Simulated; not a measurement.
A series of calculations on GePH6F

Part 1: Relaxation

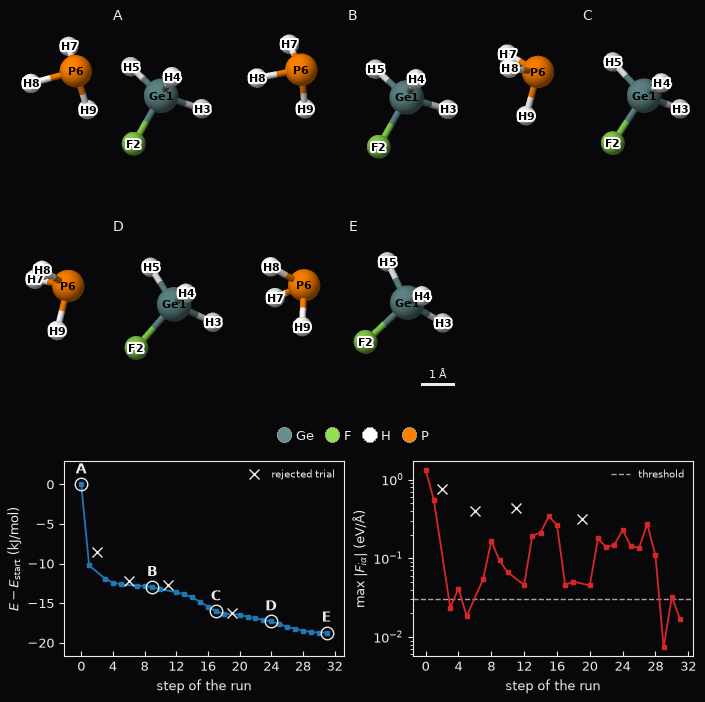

Frames of a relaxation of GePH₆F, marked on the history of the run. The picture is a ball-and-stick view, seen at a tilt.

The run was meant to prepare an end point of a later path (reaction) calculation, from a guessed geometry; whether the relaxed structure still is that end point isn't judged here.

The calculation used an electronic-structure code, RKS PBE0/def2-SVPD. Settings: no spin polarisation; force threshold 0.03 eV/Å; at most 50 steps.

> Describe the path.

The largest move after the best rigid fit is that of H7, 1.54 Å. By element the largest moves are H 1.54 Å, F 0.54 Å, P 0.44 Å, Ge 0.39 Å. Some distances before and after: Ge1–P6 3.481 → 3.743 Å, Ge1–F2 1.722 → 1.766 Å, P6–H8 1.435 → 1.429 Å, P6–H7 1.430 → 1.426 Å. The energy falls by 18.7 kJ/mol in 27 accepted moves (31 points after the start). The largest force component goes from 1.3 to 0.017 eV/Å. The line search rejected the trial steps at points 2, 6, 11, 19 of the run, counted from 0. The forces were under the threshold at step 3 (counted from 0), but the run went on from there. Cost: 68 s on 4 threads of Arm Neoverse V1, with other jobs on the host, peak memory 0.33 GiB. From step 0 to 9: H9 moves most (0.54 Å), energy −13.0 kJ/mol. From step 9 to 17: H8 moves most (0.69 Å), energy −3.06 kJ/mol. From step 17 to 24: F2 moves most (0.45 Å), energy −1.27 kJ/mol. From step 24 to 31: H7 moves most (0.48 Å), energy −1.41 kJ/mol.

Part 2: Relaxation

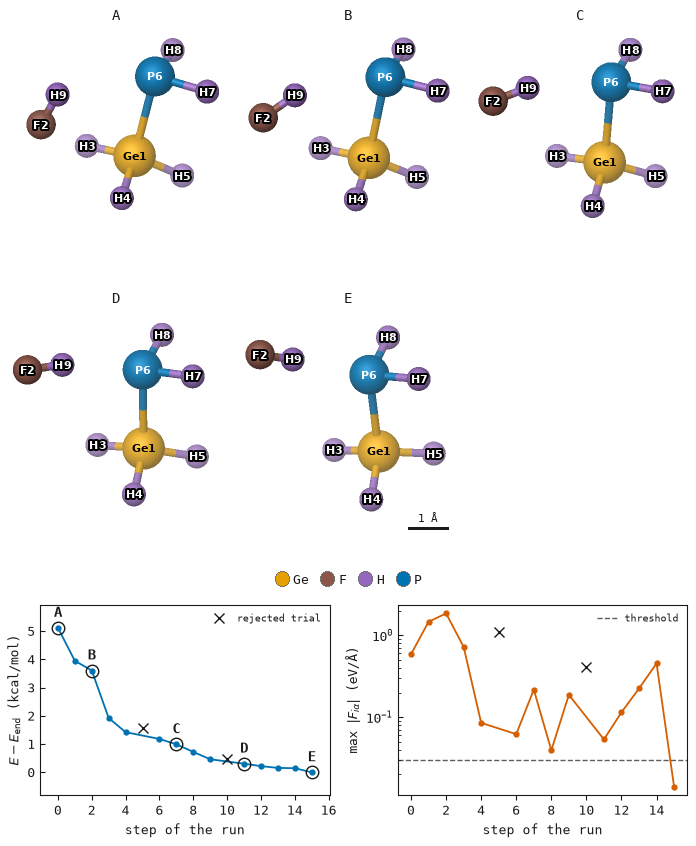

Frames of a relaxation of GePH6F, marked on the history of the run. Style: ball-and-stick. Shown at a tilt.

The run was meant to prepare an end point of a later path (reaction) calculation, from a guessed geometry; whether the relaxed structure still is that end point isn't judged here.

Computed with an electronic-structure code, RKS PBE0/def2-SVPD. Set-up: no spin polarisation; force threshold 0.03 eV/Å; at most 50 steps.

Describe the path.

The largest move after the best rigid fit is that of F2, 1.70 Å. By element the largest moves are F 1.70 Å, H 0.82 Å, P 0.59 Å, Ge 0.56 Å. Among the contacts that change: Ge1–P6 2.289 → 2.328 Å, F2–H9 0.924 → 0.938 Å, Ge1–H5 1.543 → 1.536 Å. Bond angles that change, for instance: H4–Ge1–P6 109.7° → 107.2°. The energy falls by 5.12 kcal/mol in 13 accepted moves (15 points after the start). Largest force component: 0.59 eV/Å at the start, 0.014 eV/Å at the end. The line search rejected the trial steps at points 5, 10 of the run, counted from 0. From step 0 to 2: F2 moves most (0.38 Å), energy −1.51 kcal/mol. From step 2 to 7: F2 moves most (0.51 Å), energy −2.61 kcal/mol. From step 7 to 11: F2 moves most (0.44 Å), energy −0.69 kcal/mol. From step 11 to 15: F2 moves most (0.44 Å), energy −0.31 kcal/mol.

```
step  E − E(0), kcal/mol  largest force component, eV/Å      note
   0                0.00                         0.5876          
   1               -1.17                         1.4629          
   2               -1.51                         1.8508          
   3               -3.19                         0.7223          
   4               -3.69                         0.0854          
   5               -3.54                         1.1122  rejected
   6               -3.93                         0.0621          
   7               -4.12                         0.2171          
   8               -4.39                         0.0395          
   9               -4.65                         0.1879          
  10               -4.63                         0.4119  rejected
  11               -4.81                         0.0536          
  12               -4.90                         0.1150          
  13               -4.96                         0.2242          
  14               -4.97                         0.4539          
  15               -5.12                         0.0141
```

Limits of the set-up: the start holds two separate molecules, 2.6 Å apart at their closest, whose relative position is a soft coordinate and is computed without a dispersion correction.

Part 3: Path

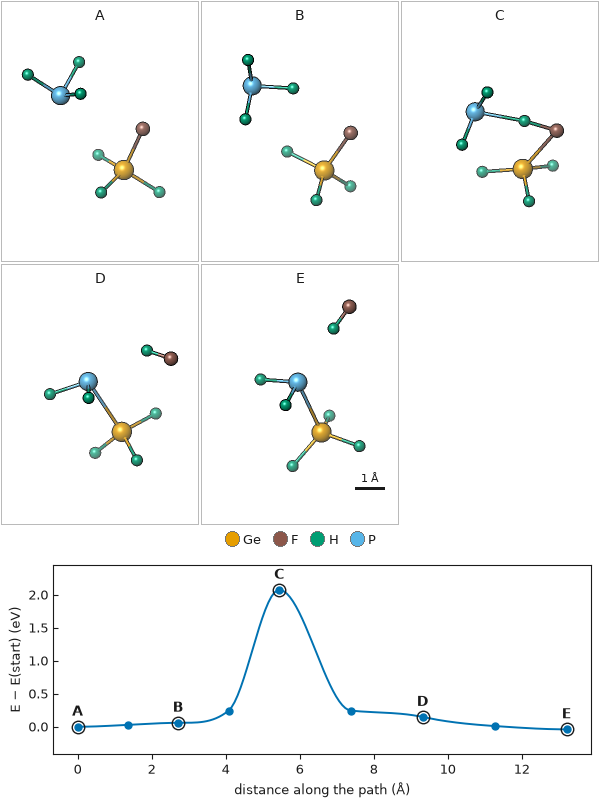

NEB run on GePH$_{6}$F, made up at the start of GeH3F and PH3. Images are numbered from 0 (start) to 8 (end). Frames A to E are images 0, 2, 4, 6, 8. A ball-and-stick model, seen from a free direction.

The calculation used RKS PBE0/def2-SVPD. Run with 7 movable images; climbing image; force threshold 0.05 eV/Å; iteration limit 60; starting path through a guess of the saddle point.

Describe the mechanism and the energy profile.

The energy climbs by 2.07 eV to image 4 and then falls by 2.12 eV, so the end point sits at −0.04 eV. Breaking: F–Ge (1.77 → 4.79 Å), H–P (1.43 → 2.25 Å). Forming: F–H (3.21 → 0.94 Å), Ge–P (3.74 → 2.33 Å). The band converged in 30 iterations. The largest component of the band force went from 20 to 0.038 eV/Å. The climbing image converged on the top of the path. Its vibrational analysis gives 2 imaginary modes over 30i cm⁻¹, so it isn't confirmed as a transition state.

Limits of the set-up: the start holds two separate molecules, 3.2 Å apart at their closest, whose relative position is a soft coordinate and is computed without a dispersion correction.
